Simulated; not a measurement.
Molecular dynamics, with input and output: CH₄O₂Si (part 1 of 3)

System: CH₄O₂Si (disordered cell, 24 atoms in the cell).
Method: DFT PBE-D3(BJ), scalar-relativistic, plane waves, PAW, no spin polarisation.

One setting was made poor on purpose. It belongs to a series of runs on one base structure; here: dynamics from the last frame of the run before.

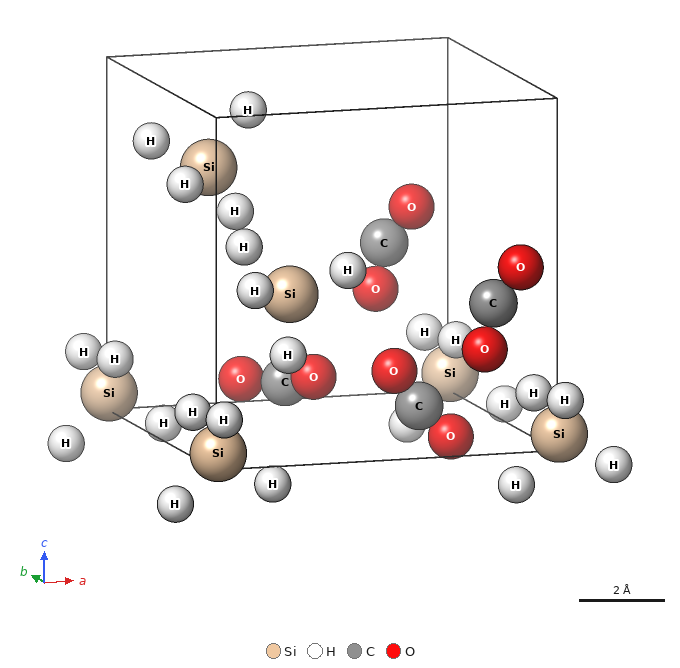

Fig. 1: The starting structure (spheres-only view of the cell of the calculation, seen slightly off an axis).

## Input
```yaml
crystal:
  lattice:
    - [8.509562, 0.0, 0.0]
    - [0.0, 8.509562, 0.0]
    - [0.0, 0.0, 8.509562]
  atoms:
    - { symbol: Si, position: [0.18840134, 0.65670901, 0.73524445] }
    - { symbol: H, position: [0.27760132, 0.6903188, 0.59990914] }
    - { symbol: H, position: [0.06574796, 0.79838168, 0.79301429] }
    - { symbol: H, position: [0.07648522, 0.5223748, 0.71667255] }
    - { symbol: H, position: [0.29541183, 0.62803711, 0.89772349] }
    - { symbol: Si, position: [0.01017451, 0.01160774, 0.04446752] }
    - { symbol: H, position: [0.170196, 0.01262538, -0.05132074] }
    - { symbol: H, position: [-0.01832618, -0.13196537, 0.16595539] }
    - { symbol: H, position: [-0.02021955, 0.14950394, 0.13923988] }
    - { symbol: H, position: [-0.11964836, -0.00100631, -0.09019253] }
    - { symbol: Si, position: [0.31319574, 0.30228876, 0.42950709] }
    - { symbol: H, position: [0.4717142, 0.26581784, 0.49453783] }
    - { symbol: H, position: [0.21989353, 0.429162, 0.54682304] }
    - { symbol: H, position: [0.30752063, 0.2999155, 0.25717337] }
    - { symbol: H, position: [0.17173161, 0.17751423, 0.46924941] }
    - { symbol: C, position: [0.75551795, 0.50025131, 0.05415616] }
    - { symbol: O, position: [0.67426805, 0.47211885, 0.16279229] }
    - { symbol: O, position: [0.8539845, 0.5173393, -0.04097707] }
    - { symbol: C, position: [0.5076762, 0.95537798, 0.05747681] }
    - { symbol: O, position: [0.41214033, 1.05643609, 0.05398154] }
    - { symbol: O, position: [0.55161479, 0.8299508, 0.09114753] }
    - { symbol: C, position: [0.81133902, -0.00640547, 0.42959854] }
    - { symbol: O, position: [0.87385225, -0.06119334, 0.53759019] }
    - { symbol: O, position: [0.78602302, -0.00577006, 0.29973669] }
basis:
  ecutwfc: 420.0
kpoints:
  mp_grid: { grid: [1, 1, 1] }
hamiltonian:
  xc: pbe
  dispersion: d3bj
scf:
  occupations: { method: fermi_dirac, width: 0.05 }
  lower_state_search: "off"
  max_iter: 50
md:
  timestep: 0.75
  n_steps: 200
  ensemble: nvt_nose_hoover
  temperature: 1500.0
  initial_velocities: zero
  seed: 810382
  nose_hoover: { tau: 100.0, chain_length: 1 }
```

Run on 1 thread of Arm Neoverse V1, 24 GiB of memory available, shared host.

Launch command:
```bash
dft run input.yaml --threads 1 --pin off --max-ram 3072MiB --backend cpu --events-out ev --progress --plain --runs-dir out
```

## Output
```
Warning: md: disabling space-group detection — thermal motion breaks the input geometry's symmetry, so no spatial operation reduces the k-mesh or symmetrises the density; time reversal is kept, so that k and −k are solved as one point where they differ and the mesh holds both, and exact exchange and, on two spinor components, a DFT+U term hold to it where the run has them: on two components no moment then forms, and a state that bears one, which a typed moment (crystal.atoms[].spin; refused beside efield: under a hybrid functional) reaches, can lie lower, under hf by electronvolts; crystal.symmetry.detect: false (a key that needs symmetry detection or time reversal refuses this as the deck is read) with time_reversal: false beside it drops time reversal too
Engine: dft, aarch64-unknown-linux-gnu
Pseudopotentials: kind: paw
Pseudopotential: Si, paw, valence charge 4, recommended cutoff 420 eV (normal), Si.paw
Pseudopotential: H, paw, valence charge 1, recommended cutoff 420 eV (normal), H.paw
Pseudopotential: C, paw, valence charge 4, recommended cutoff 420 eV (normal), C.paw
Pseudopotential: O, paw, valence charge 6, recommended cutoff 420 eV (normal), O.paw
Functional definition: PBE
  parameter kappa = 0.804
  parameter beta = 0.06672455060314922
  exchange = pbe_x(kappa = kappa, mu = beta*pi^2/3)
  correlation = pbe_c(beta = beta)
Crystal: 24 atoms, lattice volume = 616.200 Å³
Basis set: ecut = 420 eV, 12053 PW (Γ), exchange–correlation on 120×120×120 points (8 copies of the dense FFT grid, shifted against one another)
Bands: 60, of which v1, the nominal top of the filled ones, is band 36 counted from 1 (35 counted from 0)
Symmetry: 1 space group operations
k-points: 1
Non-local potential: Si, projectors of the file, l = 0: 2, l = 1: 2, l = 2: 2
Non-local potential: H, projectors of the file, l = 0: 2, l = 1: 1
Non-local potential: C, projectors of the file, l = 0: 2, l = 1: 2, l = 2: 1
Non-local potential: O, projectors of the file, l = 0: 2, l = 1: 2, l = 2: 1
PAW form: soft (Blöchl's): semilocal exchange-correlation on the pseudo side does not see the compensation charge
PAW one-centre angular grid: Si, 110 points (default); XC on 64 Gauss nodes
PAW one-centre angular grid: H, 110 points (default); XC on 64 Gauss nodes
PAW one-centre angular grid: C, 110 points (default); XC on 64 Gauss nodes
PAW one-centre angular grid: O, 110 points (default); XC on 64 Gauss nodes
Initial density: superposition of atomic densities (neutral atoms: chi_scale 0, normalization atom), corrected by the library's trained network
Initial wavefunctions: pseudopotential atomic-orbital guess
Functional: x = pbe(κ = 0.804, μ = 0.2195149727645171), c = pbe(β = 0.06672455060314922)
SCF iter   1: F=—  HF=-6249.753009 eV  |F-HF|=—  |Δ(HF+E_count)|=         —  Δρ=4.44e-3  dr2=2.09e-1  ethr=1.77e-3  ⟨swp⟩=6.0  Hψ=314  notcnv=0  defer=12
preconditioner: auto → Resta (q_TF=auto, 1.908 Å⁻¹)  ε∞=2.2  [insulator: Δε(μ)=4.300 eV  Ē_g=10.636 eV  σ=0.050 eV  W_gap=1.00  n_scr=80 (ndim 8)  ℏωp=11.6 eV  f_vac=0.438  D(μ)=0.00/eV (n_scr^D=0)  ε∞_Penn≈2.2  vacuum switching on, ρ_ref=8.2e-3 e/Å³]
SCF iter   2: F=—  HF=-6249.705356 eV  |F-HF|=—  |Δ(HF+E_count)|=   4.77e-2  Δρ=2.40e-3  dr2=3.62e-2  ethr=2.90e-4  ⟨swp⟩=2.0  Hψ=103  notcnv=0  defer=20
SCF iter   3: F=—  HF=-6249.699762 eV  |F-HF|=—  |Δ(HF+E_count)|=   5.59e-3  Δρ=1.41e-3  dr2=1.33e-2  ethr=5.03e-5  ⟨swp⟩=2.0  Hψ=80  notcnv=0  defer=20
SCF iter   4: F=—  HF=-6249.697447 eV  |F-HF|=—  |Δ(HF+E_count)|=   2.31e-3  Δρ=6.39e-4  dr2=2.46e-3  ethr=1.84e-5  ⟨swp⟩=2.0  Hψ=76  notcnv=0  defer=20
SCF iter   5: F=—  HF=-6249.697194 eV  |F-HF|=—  |Δ(HF+E_count)|=   2.54e-4  Δρ=3.49e-4  dr2=7.02e-4  ethr=3.42e-6  ⟨swp⟩=2.0  Hψ=73  notcnv=0  defer=20
SCF iter   6: F=—  HF=-6249.697071 eV  |F-HF|=—  |Δ(HF+E_count)|=   1.23e-4  Δρ=7.01e-5  dr2=2.30e-5  ethr=9.76e-7  ⟨swp⟩=2.0  Hψ=65  notcnv=0  defer=20
SCF iter   7: F=—  HF=-6249.697059 eV  |F-HF|=—  |Δ(HF+E_count)|=   1.23e-5  Δρ=3.93e-5  dr2=8.95e-6  ethr=3.19e-8  ⟨swp⟩=2.0  Hψ=95  notcnv=0  defer=20
SCF iter   8: F=—  HF=-6249.697058 eV  |F-HF|=—  |Δ(HF+E_count)|=   1.33e-6  Δρ=8.70e-6  dr2=3.36e-7  ethr=1.24e-8  ⟨swp⟩=2.0  Hψ=69  notcnv=0  defer=20
SCF iter   9: F=—  HF=-6249.697058 eV  |F-HF|=—  |Δ(HF+E_count)|=   8.29e-8  Δρ=4.00e-6  dr2=7.58e-8  ethr=4.67e-10  ⟨swp⟩=2.0  Hψ=73  notcnv=0  defer=20
SCF iter  10: F=-6249.697058 eV  HF=-6249.697058 eV  |F-HF|=3.46e-9  |Δ(HF+E_count)|=   3.49e-9  Δρ=1.38e-6  dr2=7.91e-9  ethr=3.33e-11  ⟨swp⟩=4.0  Hψ=172  notcnv=0
SCF 1 converged in 10 iterations: F = -6249.697058 eV  dr2 = 7.91e-9
  greatest PAW one-centre occupation: 0.891 electrons in one spin orbital (limit 2), on the O atom at site 23 (counted from 0), in its partial waves of l = 0
md step     0: t =     0.00 fs  T =     0.0 K  F+E_penalty+E_count = -6249.69705761 eV  E_kin = 0.000000 eV  conserved = -6249.69705761 eV  (10 SCF iters)
Initial density: handed on by an earlier stage of this run
Initial wavefunctions: those handed on with the density
iter 1 solved again at ethr=5.19e-7 eV; its pass at ethr=3.10e-3 eV (dr2=3.74e-4 eV) is discarded
SCF iter   1: F=—  HF=-6249.792196 eV  |F-HF|=—  |Δ(HF+E_count)|=         —  Δρ=3.63e-4  dr2=6.29e-4  ethr=5.19e-7  ⟨swp⟩=5.0  Hψ=248  notcnv=0
eigensolver tolerance schedule calibrated: the retry pair's looser diagonalisation under-reported the residual by θ = 0.41 (0.11/decade); ethr = c·dr2/N_el runs at the constant in force after the calibration composes with the one it found (an armed cap, an earlier calibration), c = 8.7e-2
preconditioner: auto → Resta (q_TF=auto, 1.908 Å⁻¹)  ε∞=2.2  [insulator: Δε(μ)=3.864 eV  Ē_g=10.706 eV  σ=0.050 eV  W_gap=1.00  n_scr=80 (ndim 8)  ℏωp=11.6 eV  f_vac=0.429  D(μ)=0.00/eV (n_scr^D=0)  ε∞_Penn≈2.2  vacuum switching on, ρ_ref=8.3e-3 e/Å³]
SCF iter   2: F=—  HF=-6249.792046 eV  |F-HF|=—  |Δ(HF+E_count)|=   1.50e-4  Δρ=1.65e-4  dr2=1.09e-4  ethr=5.19e-7  ⟨swp⟩=2.0  Hψ=74  notcnv=0
SCF iter   3: F=—  HF=-6249.792024 eV  |F-HF|=—  |Δ(HF+E_count)|=   2.22e-5  Δρ=4.31e-5  dr2=9.99e-6  ethr=1.32e-7  ⟨swp⟩=2.0  Hψ=87  notcnv=0
SCF iter   4: F=—  HF=-6249.792001 eV  |F-HF|=—  |Δ(HF+E_count)|=   2.26e-5  Δρ=2.66e-5  dr2=4.07e-6  ethr=1.20e-8  ⟨swp⟩=2.0  Hψ=94  notcnv=0
SCF iter   5: F=—  HF=-6249.792001 eV  |F-HF|=—  |Δ(HF+E_count)|=   6.99e-7  Δρ=8.07e-6  dr2=3.39e-7  ethr=4.90e-9  ⟨swp⟩=2.0  Hψ=85  notcnv=0
SCF iter   6: F=—  HF=-6249.792001 eV  |F-HF|=—  |Δ(HF+E_count)|=   4.86e-8  Δρ=2.50e-6  dr2=3.25e-8  ethr=4.07e-10  ⟨swp⟩=2.0  Hψ=89  notcnv=0
SCF iter   7: F=-6249.792001 eV  HF=-6249.792001 eV  |F-HF|=5.28e-10  |Δ(HF+E_count)|=   7.66e-9  Δρ=5.83e-7  dr2=1.85e-9  ethr=2.89e-11  ⟨swp⟩=5.0  Hψ=172  notcnv=0
SCF 2 converged in 7 iterations: F = -6249.792001 eV  dr2 = 1.85e-9
md step     1: t =     0.75 fs  T =    31.5 K  F+E_penalty+E_count = -6249.79200073 eV  E_kin = 0.093734 eV  conserved = -6249.69827058 eV  (7 SCF iters, 3 dispersion substeps)
[... from here on the SCF iterations and repeated set-up lines of each step are left out, up to the last step ...]
md step     2: t =     1.50 fs  T =   120.0 K  F+E_penalty+E_count = -6250.05839807 eV  E_kin = 0.356756 eV  conserved = -6249.70168728 eV  (7 SCF iters, 3 dispersion substeps)
md step     3: t =     2.25 fs  T =   248.0 K  F+E_penalty+E_count = -6250.44380873 eV  E_kin = 0.737233 eV  conserved = -6249.70677245 eV  (9 SCF iters, 3 dispersion substeps)
md step     4: t =     3.00 fs  T =   389.2 K  F+E_penalty+E_count = -6250.86945327 eV  E_kin = 1.157174 eV  conserved = -6249.71282335 eV  (9 SCF iters, 3 dispersion substeps)
md step     5: t =     3.75 fs  T =   512.9 K  F+E_penalty+E_count = -6251.24244212 eV  E_kin = 1.524793 eV  conserved = -6249.71879483 eV  (5 SCF iters, 3 dispersion substeps)
md step     6: t =     4.50 fs  T =   590.0 K  F+E_penalty+E_count = -6251.47486482 eV  E_kin = 1.754024 eV  conserved = -6249.72284175 eV  (5 SCF iters, 3 dispersion substeps)
md step     7: t =     5.25 fs  T =   603.7 K  F+E_penalty+E_count = -6251.51410472 eV  E_kin = 1.794886 eV  conserved = -6249.72226565 eV  (6 SCF iters, 3 dispersion substeps)
md step     8: t =     6.00 fs  T =   562.2 K  F+E_penalty+E_count = -6251.38241712 eV  E_kin = 1.671475 eV  conserved = -6249.71512642 eV  (5 SCF iters, 3 dispersion substeps)
md step     9: t =     6.75 fs  T =   505.1 K  F+E_penalty+E_count = -6251.19991710 eV  E_kin = 1.501550 eV  conserved = -6249.70370430 eV  (5 SCF iters, 3 dispersion substeps)
md step    10: t =     7.50 fs  T =   489.1 K  F+E_penalty+E_count = -6251.14344362 eV  E_kin = 1.454185 eV  conserved = -6249.69578015 eV  (9 SCF iters, 3 dispersion substeps)
md step    11: t =     8.25 fs  T =   551.9 K  F+E_penalty+E_count = -6251.33129071 eV  E_kin = 1.640776 eV  conserved = -6249.69839532 eV  (6 SCF iters, 3 dispersion substeps)
md step    12: t =     9.00 fs  T =   680.9 K  F+E_penalty+E_count = -6251.72430520 eV  E_kin = 2.024259 eV  conserved = -6249.70966485 eV  (6 SCF iters, 3 dispersion substeps)
md step    13: t =     9.75 fs  T =   821.8 K  F+E_penalty+E_count = -6252.15228500 eV  E_kin = 2.443212 eV  conserved = -6249.72094809 eV  (6 SCF iters, 3 dispersion substeps)
md step    14: t =    10.50 fs  T =   916.8 K  F+E_penalty+E_count = -6252.43710893 eV  E_kin = 2.725757 eV  conserved = -6249.72596766 eV  (5 SCF iters, 3 dispersion substeps)
md step    15: t =    11.25 fs  T =   935.8 K  F+E_penalty+E_count = -6252.48889101 eV  E_kin = 2.782158 eV  conserved = -6249.72438994 eV  (5 SCF iters, 3 dispersion substeps)
md step    16: t =    12.00 fs  T =   881.4 K  F+E_penalty+E_count = -6252.31858104 eV  E_kin = 2.620312 eV  conserved = -6249.71902494 eV  (5 SCF iters, 3 dispersion substeps)
md step    17: t =    12.75 fs  T =   777.4 K  F+E_penalty+E_count = -6252.00029674 eV  E_kin = 2.311338 eV  conserved = -6249.71265701 eV  (4 SCF iters, 3 dispersion substeps)
md step    18: t =    13.50 fs  T =   655.4 K  F+E_penalty+E_count = -6251.62909230 eV  E_kin = 1.948465 eV  conserved = -6249.70698289 eV  (6 SCF iters, 3 dispersion substeps)
md step    19: t =    14.25 fs  T =   544.3 K  F+E_penalty+E_count = -6251.29233034 eV  E_kin = 1.618172 eV  conserved = -6249.70285067 eV  (4 SCF iters, 3 dispersion substeps)
md step    20: t =    15.00 fs  T =   465.6 K  F+E_penalty+E_count = -6251.05395502 eV  E_kin = 1.384081 eV  conserved = -6249.70064011 eV  (9 SCF iters, 3 dispersion substeps)
md step    21: t =    15.75 fs  T =   430.6 K  F+E_penalty+E_count = -6250.94789663 eV  E_kin = 1.280186 eV  conserved = -6249.70042151 eV  (4 SCF iters, 3 dispersion substeps)
md step    22: t =    16.50 fs  T =   440.7 K  F+E_penalty+E_count = -6250.97761234 eV  E_kin = 1.310299 eV  conserved = -6249.70201870 eV  (5 SCF iters, 3 dispersion substeps)
md step    23: t =    17.25 fs  T =   488.0 K  F+E_penalty+E_count = -6251.11897729 eV  E_kin = 1.450797 eV  conserved = -6249.70512226 eV  (5 SCF iters, 3 dispersion substeps)
md step    24: t =    18.00 fs  T =   556.5 K  F+E_penalty+E_count = -6251.32440195 eV  E_kin = 1.654563 eV  conserved = -6249.70941507 eV  (5 SCF iters, 3 dispersion substeps)
md step    25: t =    18.75 fs  T =   624.2 K  F+E_penalty+E_count = -6251.52760410 eV  E_kin = 1.855816 eV  conserved = -6249.71446411 eV  (5 SCF iters, 3 dispersion substeps)
md step    26: t =    19.50 fs  T =   665.6 K  F+E_penalty+E_count = -6251.65206501 eV  E_kin = 1.978914 eV  conserved = -6249.71934024 eV  (5 SCF iters, 3 dispersion substeps)
md step    27: t =    20.25 fs  T =   657.9 K  F+E_penalty+E_count = -6251.62819604 eV  E_kin = 1.955919 eV  conserved = -6249.72219326 eV  (5 SCF iters, 3 dispersion substeps)
md step    28: t =    21.00 fs  T =   590.8 K  F+E_penalty+E_count = -6251.42331168 eV  E_kin = 1.756453 eV  conserved = -6249.72040918 eV  (5 SCF iters, 3 dispersion substeps)
```

The PBE-D3(BJ) dynamics run behind this (24 atoms in its input) took 9.1 min of wall time on one thread of Arm Neoverse V1. The machine was shared with other jobs. The program was a development build.
